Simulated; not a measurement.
# CH5FOSn (SMILES C[O][SnH2][F]) at HF/3-21G

What is the vertical ionisation energy of CH5FOSn at HF/3-21G? 

The calculation is run with an electronic-structure code.

97 further runs of the same task are left out: 97 set aside as unsound or not needed. Runs told in other sessions of the task aren't counted.

## 1. The molecule

CH5FOSn has 9 atoms, charge 0, and is taken as a singlet. SMILES: `C[O][SnH2][F]`. The coordinates come from a PBE0-D4/def2-TZVP relaxation. This is one conformer, not always the lowest.

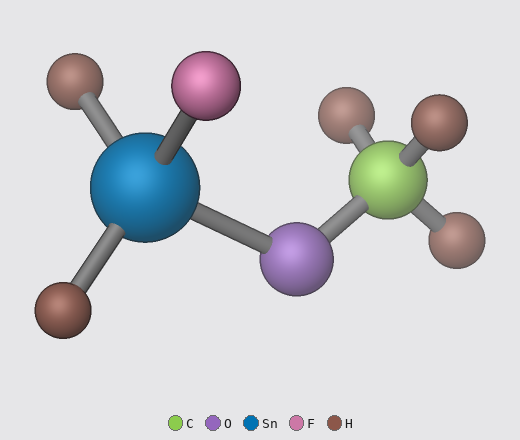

The structure, seen from a chosen angle (carbon green, oxygen purple, tin blue, fluorine pink, hydrogen brown).

## 2. The energy at HF/3-21G

in.yaml

```yaml
crystal:
  periodic: [false, false, false]
  atoms:
    - {symbol: C, position_ang: [0.518500, 1.372900, 0.070100]}
    - {symbol: O, position_ang: [0.868000, 0.081800, -0.373800]}
    - {symbol: Sn, position_ang: [-0.399500, -1.388400, -0.243800]}
    - {symbol: F, position_ang: [-0.697400, -1.629400, 1.640500]}
    - {symbol: H, position_ang: [1.313300, 2.060500, -0.231100]}
    - {symbol: H, position_ang: [-0.420600, 1.731700, -0.373400]}
    - {symbol: H, position_ang: [0.422100, 1.418200, 1.160900]}
    - {symbol: H, position_ang: [-1.916000, -0.924300, -0.859900]}
    - {symbol: H, position_ang: [0.399900, -2.769100, -0.806400]}
basis:
  gaussian:
    orbitals: 3-21G-spherical.json
hamiltonian:
  xc: hf
accuracy: high
output: {orbitals: {seedname: orbitals}}
```

The basis set 3-21G is read from a file made from the Basis Set Exchange's data (not shown).

On the command line:

```console
$ dft run in.yaml --threads 1 --pin off --max-ram 3480MiB --events-out events.jsonl --progress --plain --runs-dir runs
```

The log of the run:

```text
Warning: RAYON_NUM_THREADS=1 ignored (pool sized by the plan → 1); use --threads N
Functional definition: HF
  name "HF"
  exchange = exact_x
  correlation = 0
1470 factors; integrals over basis functions are off by at most 2.3e-8 eV
mean field evaluation 1: about -168985.2415 eV, gradient 3.9e1 eV
mean field evaluation 2: about -168985.5523 eV, gradient 4.0e1 eV
mean field evaluation 4: about -168988.5036 eV, gradient 2.1e0 eV
mean field evaluation 8: about -168988.5377 eV, gradient 2.5e-1 eV
mean field evaluation 16: about -168988.5381 eV, gradient 8.9e-9 eV
mean field -168988.53805381 eV, -6210.2142289324 hartree, gradient 3.4e-8 eV, S^2 0.000000; 0 other end points of the search recorded, 0 dependent functions left out
reference -168988.53805381 eV, -6210.2142289324 hartree; 39, 39 occupied and 29, 29 virtual orbitals, 1470 factors
Total energy: -168988.53805381 eV, -6210.2142289324 hartree
```

It took 1.6 s on 1 thread of Arm Neoverse V2, shared host; peak memory 0.19 GiB.

## 3. The doublet cation

in.yaml, as its differences from that of step 2:

```diff
@@ -13,6 +13,6 @@
 basis:
-  gaussian:
-    orbitals: 3-21G-spherical.json
-hamiltonian:
-  xc: hf
+  gaussian: {orbitals: 3-21G-spherical.json}
+total_charge: 1
+magnetization: {spin_polarized: true, initial_magnetization: 1}
+hamiltonian: {xc: hf}
 accuracy: high
```

The basis set 3-21G is read from a file made from the Basis Set Exchange's data (not shown).

On the command line:

```console
$ dft run in.yaml --threads 1 --pin off --max-ram 3480MiB --events-out events.jsonl --progress --plain --runs-dir runs
```

The log of the run:

```text
Warning: RAYON_NUM_THREADS=1 ignored (pool sized by the plan → 1); use --threads N
[... 4 set-up lines as earlier in the session ...]
1466 factors; integrals over basis functions are off by at most 2.3e-8 eV
mean field evaluation 1: about -168968.1121 eV, gradient 4.6e1 eV
mean field evaluation 2: about -168968.1391 eV, gradient 4.6e1 eV
mean field evaluation 4: about -168977.9262 eV, gradient 7.0e0 eV
mean field evaluation 8: about -168979.6830 eV, gradient 1.3e0 eV
mean field evaluation 16: about -168979.7205 eV, gradient 1.1e-1 eV
mean field evaluation 32: about -168979.1680 eV, gradient 2.3e0 eV
mean field evaluation 64: about -168979.6024 eV, gradient 1.1e0 eV
mean field evaluation 96: about -168979.0509 eV, gradient 2.6e0 eV
mean field evaluation 128: about -168979.7097 eV, gradient 1.5e-1 eV
mean field evaluation 160: about -168979.7206 eV, gradient 8.8e-8 eV
mean field -168979.72057208 eV, -6209.8901924557 hartree, gradient 2.1e-8 eV, S^2 0.757806; 2 other end points of the search recorded, 0 dependent functions left out
reference -168979.72057208 eV, -6209.8901924557 hartree; 39, 38 occupied and 29, 30 virtual orbitals, 1466 factors
Total energy: -168979.72057208 eV, -6209.8901924557 hartree
```

It took 8.1 s on 1 thread of Arm Neoverse V2, shared host; peak memory 0.28 GiB.

## 4. Outcome

At HF/3-21G:

| quantity | value |
| --- | --- |
| singlet CH5FOSn: total energy | -6210.21423 Eh |
| singlet CH5FOSn: HOMO energy | -11.59 eV |
| singlet CH5FOSn: LUMO energy | 3.47 eV |
| singlet CH5FOSn: HOMO–LUMO gap | 15.06 eV |
| doublet cation: total energy | -6209.89019 Eh |
| doublet cation: HOMO energy (highest over α and β) | -17.92 eV |
| doublet cation: LUMO energy (lowest over α and β) | -6.29 eV |
| doublet cation: ⟨S²⟩ | 0.758 |
| vertical ionisation energy (to the doublet cation) | 8.817 eV |

In words: Removing an electron at fixed nuclei costs 8.82 eV (203 kcal/mol). −ε(HOMO) before ionisation, 11.59 eV, is 2.77 eV above this ionisation energy. Relativity is left out (singlet CH5FOSn) although the molecule holds a heavy atom. Relativity is left out (doublet cation) although the molecule holds a heavy atom.
